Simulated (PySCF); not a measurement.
**NMR shielding calculation, with input and output: C$_{5}$H$_{12}$Si$_{2}$**

C$_{5}$H$_{12}$Si$_{2}$, computed with GIAO PBE0/pcSseg-1 NMR shielding, non-relativistic, gas phase (PySCF 2.14.0).

The geometry comes from this level: GFN2-xTB, MD frame at 250 fs, 300 K. It belongs to a series of runs on one base structure; here: MD frame at 250 fs, 300 K. Figures and captions count atoms from 1; the log counts them from 0 in places.

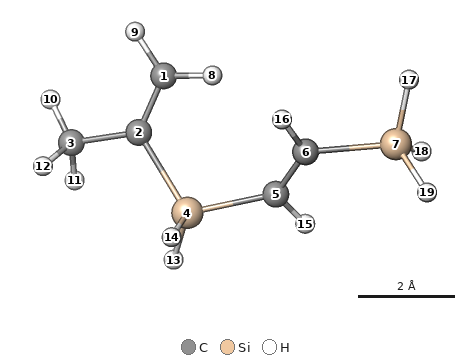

**Figure 1.** The input geometry (ball-and-stick view, seen at a tilt; atoms are numbered from 1 in the order of the input). Bond lengths as drawn: C–C 1.30 to 1.50 Å, C–H 1.05 to 1.15 Å, C–Si 1.89 to 1.99 Å and H–Si 1.41 to 1.48 Å.

## The input
```
{"job": {"kind": "nmr", "xc": "PBE0", "basis": "pcSseg-1", "pop": false}, "charge": 0, "multiplicity": 1}
C     -1.468400     0.760500     0.789900
C     -1.905100    -0.282600     0.141400
C     -3.364100    -0.535200    -0.125700
Si    -0.689300    -1.660700    -0.609100
C      1.086900    -1.009600    -0.620600
C      1.812900    -0.489000     0.393900
Si     3.629600     0.009100     0.197700
H     -0.384600     0.794400     0.956000
H     -2.139200     1.452100     1.316600
H     -3.963400     0.319400     0.088500
H     -3.442800    -0.821000    -1.232900
H     -3.669000    -1.466000     0.447500
H     -1.155600    -2.072900    -1.953400
H     -0.609900    -2.775400     0.324000
H      1.582300    -1.147400    -1.532100
H      1.476000    -0.355000     1.460400
H      3.894700     1.003200     1.234600
H      3.812400     0.594200    -1.095500
H      4.544900    -1.067500     0.215500
```

The first line tells a small driver script what to run in PySCF; the rest is the geometry in Å.

Run on 1 CPU thread, shared host.

Launched with:
```bash
OMP_NUM_THREADS=1 python <driver script> task.json out
```

## What the program printed
```
coarse grid: 16120 points
cycle   1  E = -776.0283887295  dE =  3.339e-01  |g| = 4.307e-01  |ddm| = 3.828e+00
cycle   2  E = -776.0139675902  dE =  1.442e-02  |g| = 4.866e-01  |ddm| = 9.104e-01
cycle   3  E = -776.0793842134  dE = -6.542e-02  |g| = 3.131e-02  |ddm| = 5.466e-01
cycle   4  E = -776.0795676160  dE = -1.834e-04  |g| = 2.106e-02  |ddm| = 5.144e-02
cycle   5  E = -776.0796661407  dE = -9.852e-05  |g| = 7.533e-03  |ddm| = 2.137e-02
cycle   6  E = -776.0796808824  dE = -1.474e-05  |g| = 2.180e-03  |ddm| = 8.561e-03
cycle   7  E = -776.0796821032  dE = -1.221e-06  |g| = 2.135e-04  |ddm| = 1.887e-03
final grid: 144360 points
cycle   8  E = -776.1212361765  dE = -2.706e-05  |g| = 6.793e-03  |ddm| = 2.494e-02
cycle   9  E = -776.1212317234  dE =  4.453e-06  |g| = 7.851e-03  |ddm| = 1.402e-02
cycle  10  E = -776.1212486832  dE = -1.696e-05  |g| = 7.092e-04  |ddm| = 7.852e-03
cycle  11  E = -776.1212487754  dE = -9.217e-08  |g| = 3.127e-04  |ddm| = 7.290e-04
cycle  12  E = -776.1212487998  dE = -2.446e-08  |g| = 6.745e-05  |ddm| = 3.275e-04
cycle  13  E = -776.1212488009  dE = -1.092e-09  |g| = 2.618e-05  |ddm| = 8.969e-05
cycle  14  E = -776.1212488011  dE = -1.689e-10  |g| = 7.943e-06  |ddm| = 2.571e-05
```

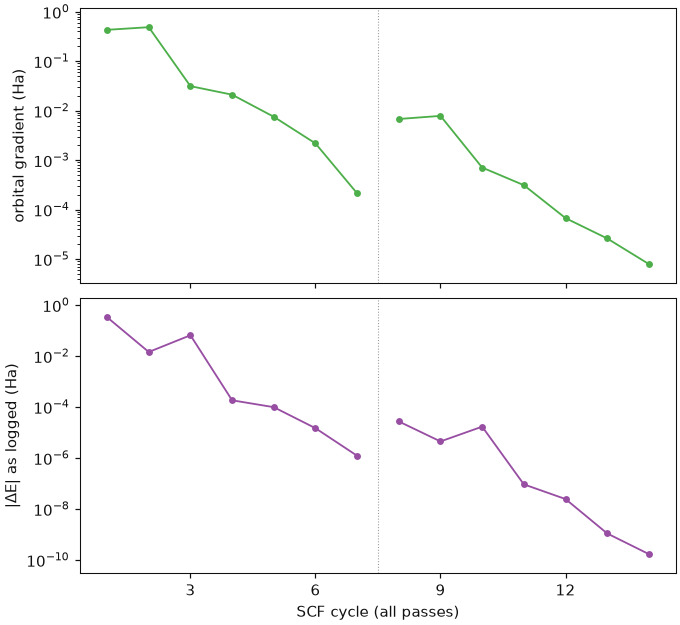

**Figure 2.** Convergence of the self-consistent field: orbital gradient and size of the energy change against the SCF cycle. The dotted line marks the change from a coarse to the final integration grid. The first 7 cycles use a coarse grid, the final grid takes over at cycle 8, and the field converges after 14 cycles in all.

```
converged SCF energy = -776.1212488011

GIAO shielding tensors (ppm)
atom      isotropic    diamagn.    paramagn.     s11        s22        s33       span
  0 C       58.348     258.006    -199.658    -55.993     77.710    153.329    209.322
  1 C       35.476     266.155    -230.679    -76.582     20.425    162.585    239.166
  2 C      153.217     247.499     -94.283    136.050    144.449    179.151     43.101
  3 Si     404.738     883.410    -478.672    359.870    418.550    435.794     75.924
  4 C       29.346     260.123    -230.777    -97.847      9.082    176.802    274.649
  5 C       29.177     256.739    -227.562    -88.519      1.634    174.415    262.934
  6 Si     429.961     880.159    -450.199    389.524    417.252    483.106     93.582
  7 H       25.618      36.849     -11.230     21.950     25.722     29.183      7.233
  8 H       25.199      32.130      -6.930     22.749     24.673     28.176      5.427
  9 H       29.801      29.194       0.607     26.390     28.311     34.700      8.310
 10 H       28.342      27.564       0.778     24.026     28.322     32.679      8.653
 11 H       28.494      26.405       2.089     25.239     26.859     33.385      8.145
 12 H       27.069      30.544      -3.475     23.588     26.198     31.419      7.831
 13 H       27.111      30.696      -3.585     24.050     25.918     31.365      7.315
 14 H       24.709      34.206      -9.497     19.997     24.092     30.039     10.042
 15 H       23.716      33.549      -9.833     19.837     23.005     28.306      8.469
 16 H       27.652      28.657      -1.004     24.332     26.195     32.430      8.097
 17 H       28.146      29.689      -1.543     24.928     27.131     32.379      7.451
 18 H       28.172      28.839      -0.667     25.118     26.277     33.120      8.002
```

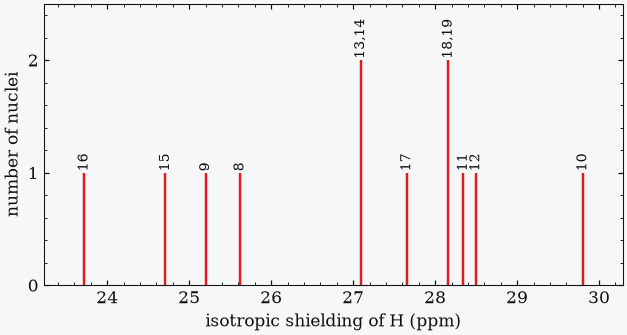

**Figure 3.** Isotropic shieldings of the hydrogen nuclei in this fixed geometry, labelled by atom number; shielding grows to the right, so chemical shift grows to the left. The least shielded is H16 (23.7 ppm), the most shielded H10 (29.8 ppm).

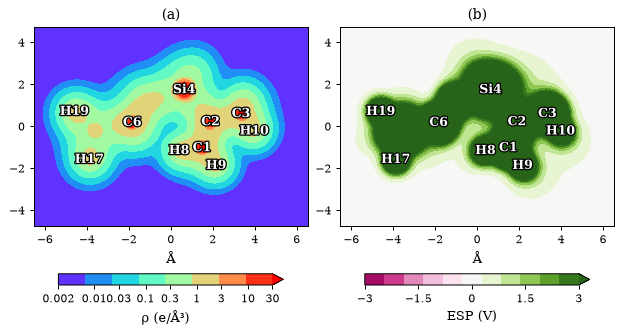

**Figure 4.** (a) total electron density; (b) molecular electrostatic potential on the plane of atoms C1, C2 and C3. The section cuts through C, Si and H sites. The potential has no marked negative region in this plane.

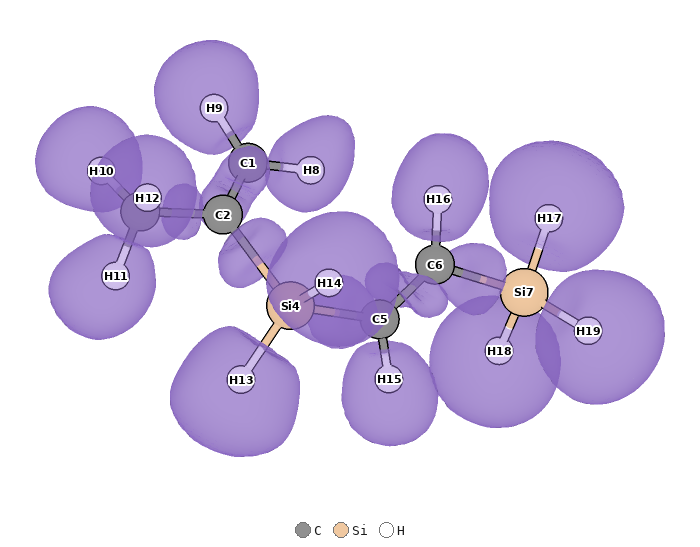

**Figure 5.** Isosurface of the ELF at 0.8 (purple), seen at a tilt. Only the valence region is drawn (cores and ρ < 0.01 e/Å³ removed). Along the contacts the grid gives the following. C–C (1.30 Å): the ELF peaks at about 0.90 between the atoms (a multiple bond by its length, whose ELF region spreads away from the axis). C–Si (1.89 Å): the ELF peaks at about 0.95 between the atoms, which marks a shared electron pair.

## Key numbers

- outcome: converged
- total energy: −776.121249 hartree
- HOMO: −7.44 eV
- LUMO: −1.13 eV
- dipole moment: 0.59 D
- isotropic shielding, C: 29.2 to 153.2 ppm
- isotropic shielding, Si: 404.7 to 430.0 ppm
- isotropic shielding, H: 23.7 to 29.8 ppm
- wall time: 1.7 min
- peak memory: 0.85 GiB

Hardware: one thread of AMD EPYC. The machine was shared with other jobs.
